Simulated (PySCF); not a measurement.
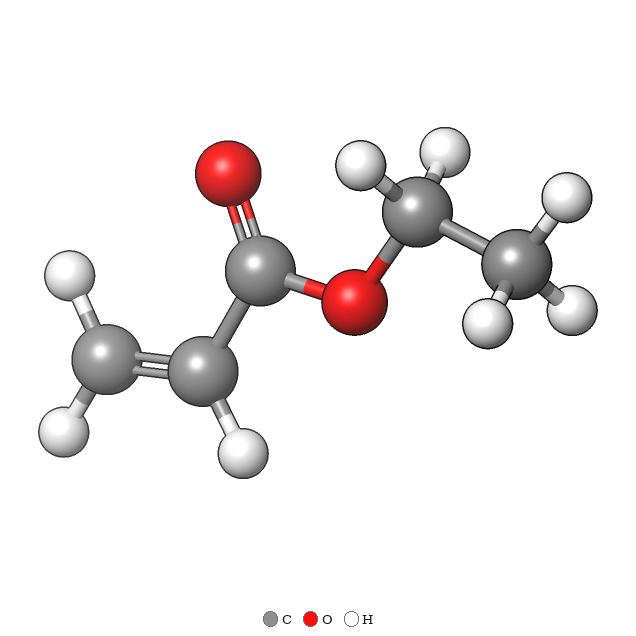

A ball-and-stick model of a molecule.

The geometry was computed by an optimisation with PBE0-D3(BJ)/def2-TZVP. No frequency run is at hand to confirm it as a minimum.

Question: Which formula does it have?

Answer: C5H8O2, 15 atoms: 5 carbon, 8 hydrogen and 2 oxygen.

Question: Describe its rings.

Answer: It has no ring.

Question: Name some functional groups or characteristic bonds that it holds.

Answer: Among them: ester, alkene.

Question: Count the bonded pairs by element.

Answer: 8 C–H, 3 C–C, 3 C–O.

Question: Write the SMILES.

Answer: C=CC(=O)OCC

More results for the same structure follow; atom numbers are the same in all pictures, views and colours differ.

## Geometry

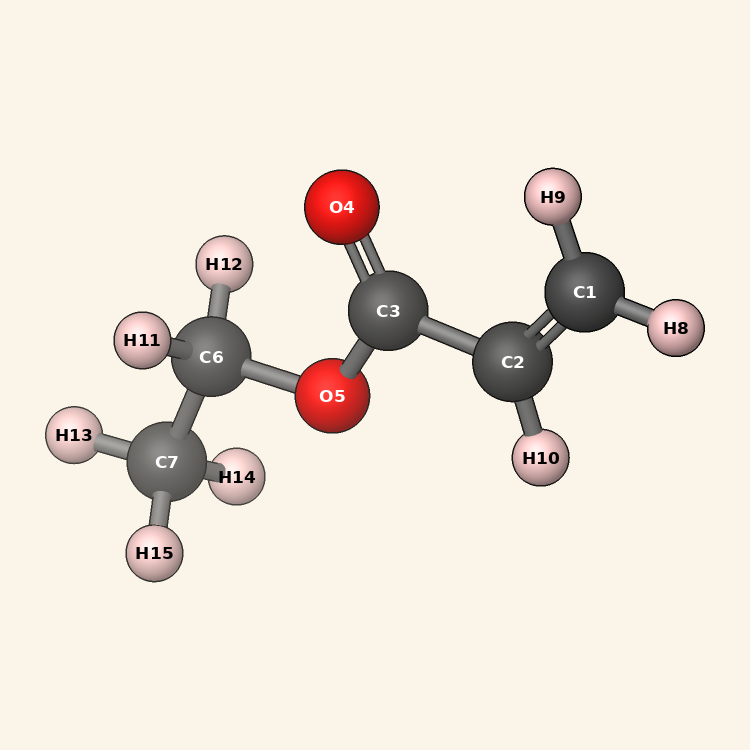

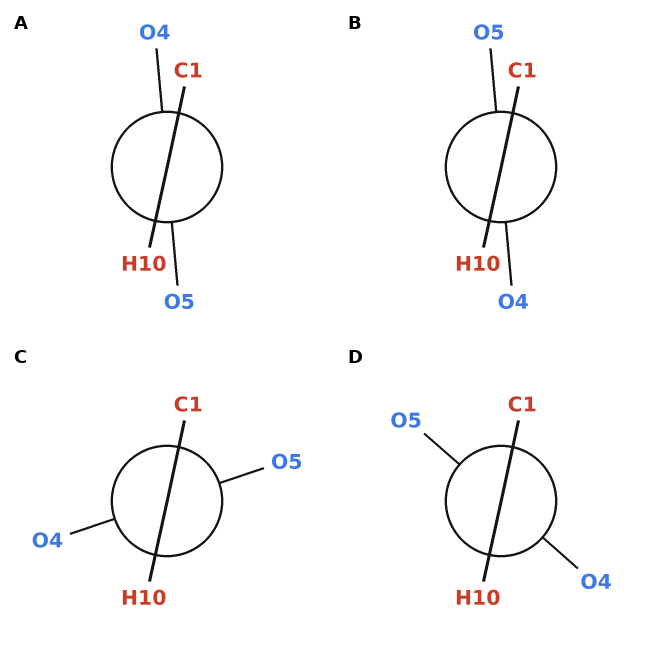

Atoms fade into the background with distance from the viewer. Bonds that would overlap in a projection are set slightly apart. No frequency run is at hand to confirm it as a minimum.

Question: Which Newman projection shows the view along C2–C3, with C2 in front?

Answer: A. The torsion angle C1–C2–C3–O5 is 179°, antiperiplanar (anti).

## Bond orders

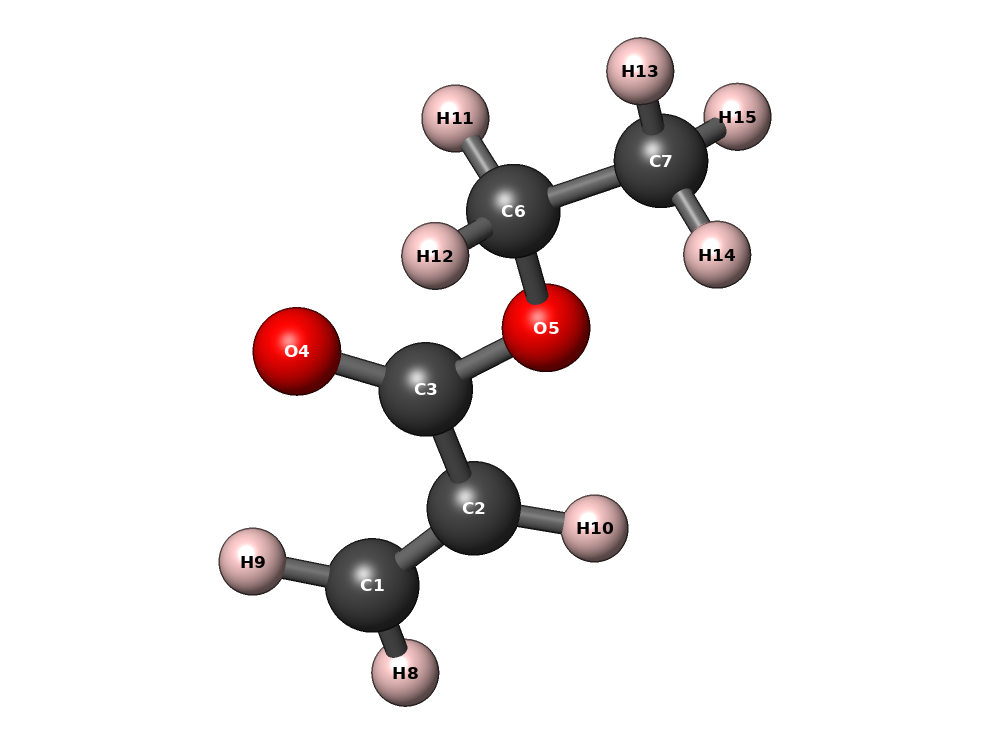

Every bond is drawn as one stick. No frequency run is at hand to confirm it as a minimum. Level of theory: PBE0/pcSseg-2 (PySCF 2.14.0).

List the Mayer bond orders of C1–C2, C1–H8, C1–H9, C2–C3, C2–H10, C3–O4, C3–O5, O5–C6, C6–C7, C6–H11, C6–H12, C7–H13, C7–H14, C7–H15. Atoms whose distances differ by more than 0.02 Å in this geometry are listed apart.

```csv
bond,Mayer order,length (Å)
C1–C2,1.91,1.325
C1–H8,0.99,1.083
C1–H9,0.98,1.084
C2–C3,0.99,1.479
C2–H10,1.02,1.084
C3–O4,1.92,1.204
C3–O5,1.11,1.339
O5–C6,0.85,1.431
C6–C7,0.97,1.504
C6–H11,1.00,1.093
C6–H12,1.00,1.093
C7–H13,0.99,1.092
C7–H14,1.00,1.091
C7–H15,1.00,1.091
```

## Dipole moment

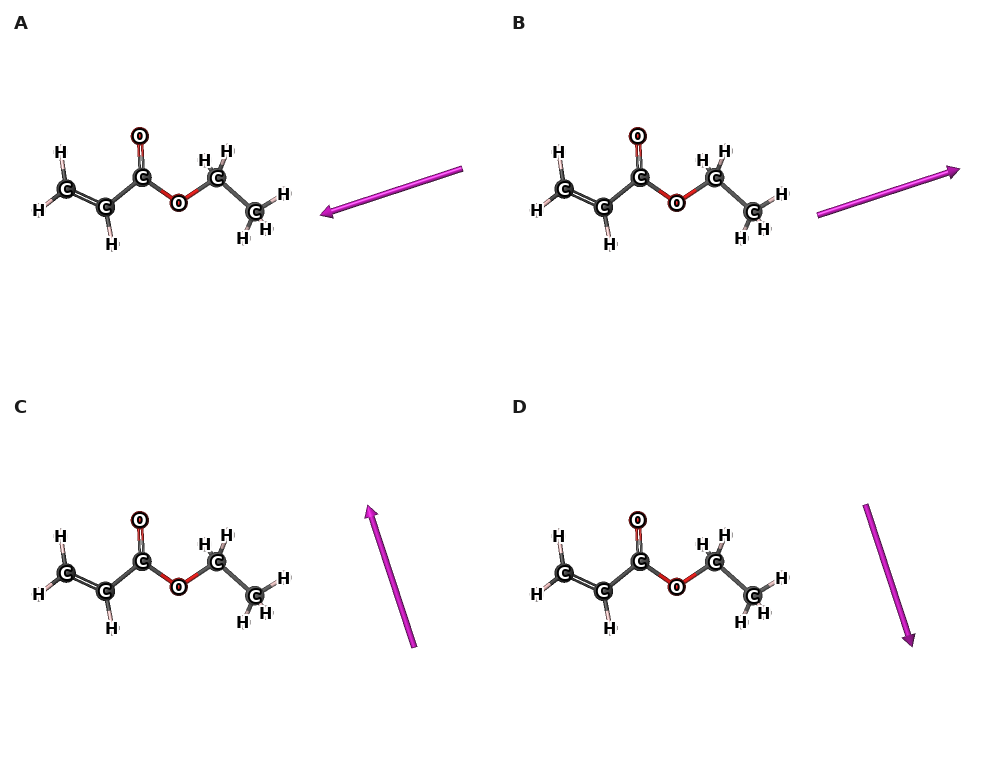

The same molecule four times, each with an arrow. No frequency run is at hand to confirm it as a minimum. Method: KT3/pcSseg-2, gas phase (PySCF 2.14.0).

Question: Which arrow points along the dipole moment, from the negative to the positive end?

Answer: D. The dipole moment is 1.73 D.

## Charges

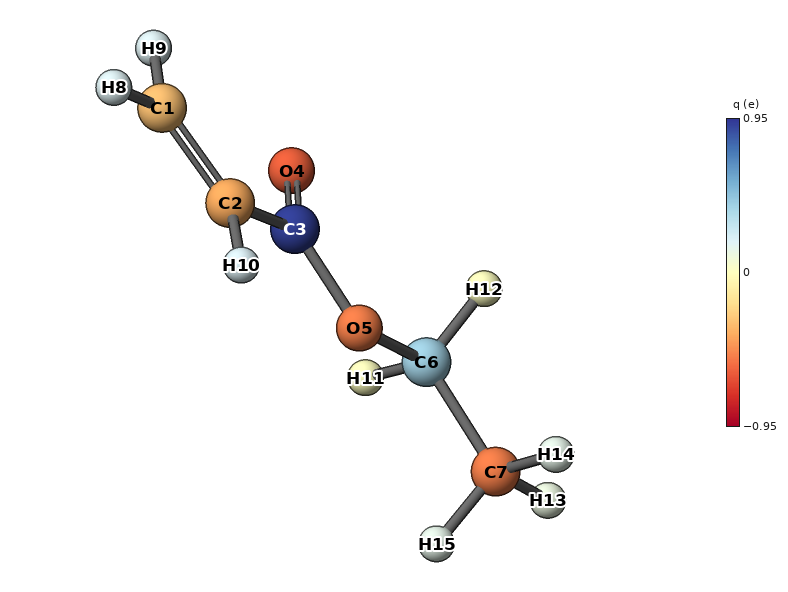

Atoms are coloured by their ESP-fitted charges. No frequency run is at hand to confirm it as a minimum. Properties computed with PBE0/pcSseg-2, gas phase (PySCF 2.14.0).

Give the ESP-fitted charges atom by atom.

```json
{"atom": "C1", "value (e)": "−0.30"}
{"atom": "C2", "value (e)": "−0.37"}
{"atom": "C3", "value (e)": "0.91"}
{"atom": "O4", "value (e)": "−0.60"}
{"atom": "O5", "value (e)": "−0.51"}
{"atom": "C6", "value (e)": "0.41"}
{"atom": "C7", "value (e)": "−0.51"}
{"atom": "H8", "value (e)": "0.19"}
{"atom": "H9", "value (e)": "0.18"}
{"atom": "H10", "value (e)": "0.19"}
{"atom": "H11", "value (e)": "0.00"}
{"atom": "H12", "value (e)": "0.01"}
{"atom": "H13", "value (e)": "0.12"}
{"atom": "H14", "value (e)": "0.15"}
{"atom": "H15", "value (e)": "0.15"}
```

Wall times with 15 atoms in the input: PBE0/pcSseg-2 NMR shielding, 60 s; KT3/pcSseg-2 NMR shielding, 85 s; PBE0-D3(BJ)/def2-TZVP geometry optimisation, 4 min. They ran on one thread of Arm Neoverse V1. Each time covers all that its run computed. The hosts were shared with other jobs, which can slow a run.
